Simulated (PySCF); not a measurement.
# C₃H₇BSi: core binding energies at several levels of theory, part 4 of 4

PySCF 2.14.0. Atoms count from 0.

### 10 Core-electron binding energies: SCAN, non-relativistic

The job: settings as JSON, then the geometry in Å.

```
{"job": {"kind": "xps", "x2c": false}, "charge": 0, "multiplicity": 1}
B      1.671097    -0.266574     0.661186
C      0.722804    -0.110332    -0.502267
Si    -0.654696    -1.086839     0.525239
C     -0.618805     0.503001    -0.382601
C     -1.253831     1.572437    -0.850916
H      1.432818     0.270318     1.721661
H      2.661461    -0.948398     0.534646
H      0.970826    -0.577362    -1.467761
H     -1.176951    -2.293481    -0.161271
H     -0.666193    -1.156634     2.003592
H     -2.307257     1.753847    -0.622159
H     -0.737928     2.312849    -1.473054
```

Level: delta-SCF UKS SCAN, pcX-2 on the ionised atom, pcseg-1 elsewhere, non-relativistic.

What it wrote:

```text
ground state, core basis on atom 0 (B), 140 functions
  cycle   1  E = -432.59872757  |g| = 4.76e-01
  cycle   2  E = -432.44826031  |g| = 8.08e-01
  cycle   3  E = -432.66772996  |g| = 1.31e-01
  cycle   4  E = -432.67175725  |g| = 6.85e-02
  cycle   5  E = -432.67292539  |g| = 2.46e-02
  cycle   6  E = -432.67310815  |g| = 7.43e-03
  cycle   7  E = -432.67312479  |g| = 1.61e-03
  cycle   8  E = -432.67312589  |g| = 5.50e-04
  cycle   9  E = -432.67312470  |g| = 1.29e-04
  E(ground) = -432.71186611 Eh
hole in B 1s of atom 0
  cycle   1  E = -425.08922010  |g| = 1.16e+00
  cycle   2  E = -423.63625710  |g| = 1.82e+00
  cycle   3  E = -425.33468059  |g| = 5.25e-01
  cycle   4  E = -425.48318432  |g| = 2.43e-01
  cycle   5  E = -425.51869512  |g| = 6.70e-02
  cycle   6  E = -425.52145512  |g| = 3.28e-02
  cycle   7  E = -425.52215895  |g| = 2.04e-02
  cycle   8  E = -425.52253889  |g| = 1.24e-02
  cycle   9  E = -425.52278771  |g| = 7.61e-03
  cycle  10  E = -425.52294250  |g| = 4.57e-03
  cycle  11  E = -425.52296361  |g| = 2.22e-03
  cycle  12  E = -425.52297113  |g| = 1.13e-03
  cycle  13  E = -425.52297396  |g| = 7.99e-04
  cycle  14  E = -425.52297679  |g| = 6.28e-04
  cycle  15  E = -425.52298053  |g| = 3.17e-04
  E(ion) = -425.56199852 Eh   <S^2> = 0.8892   hole on atom = 1.000   binding energy = 194.558 eV
ground state, core basis on atom 1 (C), 140 functions
  cycle   1  E = -432.68252504  |g| = 4.20e-02
  cycle   2  E = -432.68241326  |g| = 2.73e-02
  cycle   3  E = -432.68251353  |g| = 1.99e-02
  cycle   4  E = -432.68262768  |g| = 3.56e-03
  cycle   5  E = -432.68263113  |g| = 1.33e-03
  cycle   6  E = -432.68263068  |g| = 2.90e-04
  E(ground) = -432.72011980 Eh
hole in C 1s of atom 1
  cycle   1  E = -421.42671507  |g| = 1.52e+00
  cycle   2  E = -420.26834310  |g| = 2.09e+00
  cycle   3  E = -421.88620163  |g| = 5.08e-01
  cycle   4  E = -421.92344290  |g| = 4.10e-01
  cycle   5  E = -422.01631243  |g| = 8.91e-02
  cycle   6  E = -422.01990892  |g| = 1.54e-02
  cycle   7  E = -422.02003078  |g| = 7.70e-03
  cycle   8  E = -422.02006523  |g| = 3.09e-03
  cycle   9  E = -422.02007374  |g| = 1.57e-03
  cycle  10  E = -422.02007726  |g| = 6.48e-04
  cycle  11  E = -422.02007888  |g| = 4.17e-04
  E(ion) = -422.05621487 Eh   <S^2> = 0.7760   hole on atom = 1.000   binding energy = 290.180 eV
ground state, core basis on atom 2 (Si), 151 functions
  cycle   1  E = -432.71948268  |g| = 2.67e-02
  cycle   2  E = -432.71931346  |g| = 2.99e-02
  cycle   3  E = -432.71949482  |g| = 1.65e-02
  cycle   4  E = -432.71956479  |g| = 4.96e-03
  cycle   5  E = -432.71957086  |g| = 7.86e-04
  cycle   6  E = -432.71957215  |g| = 2.21e-04
  E(ground) = -432.71617537 Eh
hole in Si 1s of atom 2
  cycle   1  E = -363.93207183  |g| = 4.32e+00
  cycle   2  E = -363.49631681  |g| = 2.35e+00
  cycle   3  E = -363.93083563  |g| = 1.21e+00
  cycle   4  E = -364.85218017  |g| = 4.69e-01
  cycle   5  E = -364.97166605  |g| = 2.21e-01
  cycle   6  E = -364.98998292  |g| = 1.28e-01
  cycle   7  E = -364.99878920  |g| = 3.80e-02
  cycle   8  E = -364.99962970  |g| = 5.99e-03
  cycle   9  E = -364.99964828  |g| = 2.91e-03
  cycle  10  E = -364.99965380  |g| = 1.34e-03
  cycle  11  E = -364.99965729  |g| = 7.74e-04
  cycle  12  E = -364.99965811  |g| = 4.77e-04
  E(ion) = -365.00353532 Eh   <S^2> = 0.7542   hole on atom = 1.000   binding energy = 1842.555 eV
hole in Si 2p of atom 2
  cycle   1  E = -428.42145972  |g| = 1.23e+00
  cycle   2  E = -427.87783222  |g| = 1.38e+00
  cycle   3  E = -428.56589109  |g| = 5.25e-01
  cycle   4  E = -428.74286156  |g| = 1.65e-01
  cycle   5  E = -428.75503035  |g| = 8.21e-02
  cycle   6  E = -428.75805152  |g| = 4.47e-02
  cycle   7  E = -428.75918933  |g| = 7.49e-03
  cycle   8  E = -428.75922528  |g| = 2.67e-03
  cycle   9  E = -428.75923306  |g| = 1.33e-03
  cycle  10  E = -428.75923713  |g| = 8.30e-04
  cycle  11  E = -428.75923960  |g| = 4.29e-04
  E(ion) = -428.76743040 Eh   <S^2> = 0.7567   hole on atom = 1.002   binding energy = 107.451 eV
  2p3/2 = 107.200 eV   2p1/2 = 107.818 eV
ground state, core basis on atom 3 (C), 140 functions
  cycle   1  E = -432.68400016  |g| = 4.31e-02
  cycle   2  E = -432.68392748  |g| = 2.66e-02
  cycle   3  E = -432.68397281  |g| = 2.39e-02
  cycle   4  E = -432.68410934  |g| = 8.71e-03
  cycle   5  E = -432.68412948  |g| = 9.47e-04
  cycle   6  E = -432.68413110  |g| = 2.17e-04
  E(ground) = -432.72164359 Eh
hole in C 1s of atom 3
  cycle   1  E = -421.41956627  |g| = 1.52e+00
  cycle   2  E = -420.23829354  |g| = 2.12e+00
  cycle   3  E = -421.90056274  |g| = 4.87e-01
  cycle   4  E = -421.95727161  |g| = 3.25e-01
  cycle   5  E = -422.00928803  |g| = 1.06e-01
  cycle   6  E = -422.01568173  |g| = 2.34e-02
  cycle   7  E = -422.01610947  |g| = 1.01e-02
  cycle   8  E = -422.01626895  |g| = 5.65e-03
  cycle   9  E = -422.01636522  |g| = 4.35e-03
  cycle  10  E = -422.01643820  |g| = 3.40e-03
  cycle  11  E = -422.01646643  |g| = 2.07e-03
  cycle  12  E = -422.01647766  |g| = 9.99e-04
  cycle  13  E = -422.01648025  |g| = 3.25e-04
  E(ion) = -422.05283189 Eh   <S^2> = 0.8365   hole on atom = 1.000   binding energy = 290.313 eV
ground state, core basis on atom 4 (C), 140 functions
  cycle   1  E = -432.68187603  |g| = 4.36e-02
  cycle   2  E = -432.68130242  |g| = 5.24e-02
  cycle   3  E = -432.68186097  |g| = 2.53e-02
  cycle   4  E = -432.68202437  |g| = 7.31e-03
  cycle   5  E = -432.68204049  |g| = 9.36e-04
  cycle   6  E = -432.68204125  |g| = 2.81e-04
  E(ground) = -432.71909379 Eh
hole in C 1s of atom 4
  cycle   1  E = -421.42735886  |g| = 1.50e+00
  cycle   2  E = -420.17610612  |g| = 2.05e+00
  cycle   3  E = -421.85298366  |g| = 5.20e-01
  cycle   4  E = -421.92611909  |g| = 3.99e-01
  cycle   5  E = -422.01452514  |g| = 9.83e-02
  cycle   6  E = -422.01850275  |g| = 3.06e-02
  cycle   7  E = -422.01903748  |g| = 1.21e-02
  cycle   8  E = -422.01912128  |g| = 6.78e-03
  cycle   9  E = -422.01915966  |g| = 2.32e-03
  cycle  10  E = -422.01917018  |g| = 1.36e-03
  cycle  11  E = -422.01917384  |g| = 4.76e-04
  E(ion) = -422.05590273 Eh   <S^2> = 0.7866   hole on atom = 1.000   binding energy = 290.160 eV
```

It took 40 s on 1 thread of Arm Neoverse V1, shared host; peak memory 0.56 GiB.

The holes in one table. −ε is the ground-state orbital energy:

```
       hole  stands for                                       environment  ΔSCF (eV; 2p as the shell's mean)  −ε (eV)   ⟨S²⟩
  B1s on B0          B0                            boron bonded to C, 2 H                  194.56 (doubtful)    179.5  0.889
  C1s on C1          C1                        three-membered-ring carbon                             290.18    274.0  0.776
Si1s on Si2         Si2  silicon bonded to 2 C, 2 H, in a 3-membered ring                            1842.55   1790.0  0.754
Si2p on Si2         Si2  silicon bonded to 2 C, 2 H, in a 3-membered ring                             107.41     97.0  0.757
  C1s on C3          C3                   fully substituted alkene carbon                             290.31    274.2  0.836
  C1s on C4          C4                              terminal =CH2 carbon                             290.16    273.9  0.787
```

Doubtful: the ion did not converge, its hole moved, or its ⟨S²⟩ is well above 0.75. Rows just under that mark are hardly safer.

With the spin-orbit splitting: Si2 2p3/2 107.20, 2p1/2 107.82 eV. The table gives each 2p level as the mean over the whole 2p shell (two parts 2p3/2, one part 2p1/2), which differs a little from the single hole in the log.

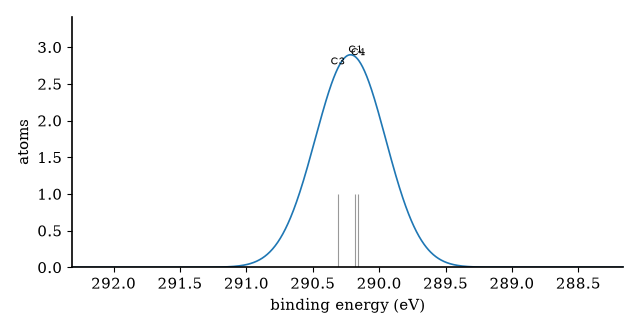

The C1s photoelectron lines, weighted by the number of atoms. Lines are broadened to a width of 0.60 eV (Gaussian).

### 11 Summary of results

The summary covers parts 1 to 4.

| quantity | value |
| --- | --- |
| point group | C1 |
| rotational constants (main isotopes) | 6.12, 3.65, 2.59 GHz |
| C1s binding energies, SCAN/pcX-2 | C3 290.42, C1 290.28, C4 290.26 eV |
| Si1s binding energies, SCAN/pcX-2 | Si2 1846.90 eV |
| Si2p binding energies, SCAN/pcX-2 | Si2 107.36 eV |
| C1s binding energies, B3LYP/pcX-2 | C3 290.47, C4 290.39, C1 290.29 eV |
| B1s binding energies, B3LYP/pcX-2 | B0 194.90 eV |
| Si1s binding energies, B3LYP/pcX-2 | Si2 1845.55 eV |
| Si2p binding energies, B3LYP/pcX-2 | Si2 107.32 eV |
| C1s binding energies, PBE0/pcX-2 | C3 290.01, C1 289.85, C4 289.85 eV |
| B1s binding energies, PBE0/pcX-2 | B0 194.25 eV |
| Si1s binding energies, PBE0/pcX-2 | Si2 1844.74 eV |
| Si2p binding energies, PBE0/pcX-2 | Si2 107.01 eV |
| C1s binding energies, PBE/pcX-2 | C3 289.68, C1 289.55, C4 289.48 eV |
| B1s binding energies, PBE/pcX-2 | B0 193.86 eV |
| Si1s binding energies, PBE/pcX-2 | Si2 1843.62 eV |
| Si2p binding energies, PBE/pcX-2 | Si2 106.70 eV |
| C1s binding energies, HF/pcX-2 (standing for 1 of 3 atoms) | C1 289.76 eV |
| Si1s binding energies, HF/pcX-2 | Si2 1847.66 eV |
| Si2p binding energies, HF/pcX-2 | Si2 106.68 eV |
| C1s binding energies, SCAN/pcX-1 | C3 290.43, C4 290.29, C1 290.27 eV |
| Si1s binding energies, SCAN/pcX-1 | Si2 1846.97 eV |
| Si2p binding energies, SCAN/pcX-1 | Si2 107.52 eV |
| C1s binding energies, SCAN/def2-TZVP | C3 290.86, C1 290.70, C4 290.68 eV |
| Si1s binding energies, SCAN/def2-TZVP | Si2 1850.74 eV |
| Si2p binding energies, SCAN/def2-TZVP | Si2 107.61 eV |
| C1s binding energies, SCAN/pcX-2, non-relativistic | C3 290.31, C1 290.18, C4 290.16 eV |
| Si1s binding energies, SCAN/pcX-2, non-relativistic | Si2 1842.55 eV |
| Si2p binding energies, SCAN/pcX-2, non-relativistic | Si2 107.41 eV |

In words: Single values in the summary come from the first sound run of each kind (SCAN/pcX-2), which need not be the best level. The start of the PBE0/def2-SVP relaxation was shaken at random by about 0.01 Å, so part of the energy gained, and of the first lengths quoted, undoes that. Relaxing lowered the energy by 0.265 eV in 10 steps; the close pair that moved most is Si2–H8, from 1.427 to 1.483 Å. The frame itself reshapes: B0···Si2 goes from 2.93 to 2.47 Å. At B3LYP/pcX-2: The C1s levels kept as sound span 0.18 eV, from C1 (three-membered-ring carbon) up to C3 (fully substituted alkene carbon). At PBE/pcX-2: C3 (fully substituted alkene carbon) binds its C1s electron 0.20 eV more tightly than C4 (terminal =CH2 carbon). At SCAN/pcX-1: The C1s levels kept as sound span 0.15 eV, from C1 (three-membered-ring carbon) up to C3 (fully substituted alkene carbon). At SCAN/def2-TZVP: The C1s levels kept as sound span 0.18 eV, from C4 (terminal =CH2 carbon) up to C3 (fully substituted alkene carbon). At SCAN/pcX-2, non-relativistic: The C1s levels kept as sound span 0.15 eV, from C4 (terminal =CH2 carbon) up to C3 (fully substituted alkene carbon).
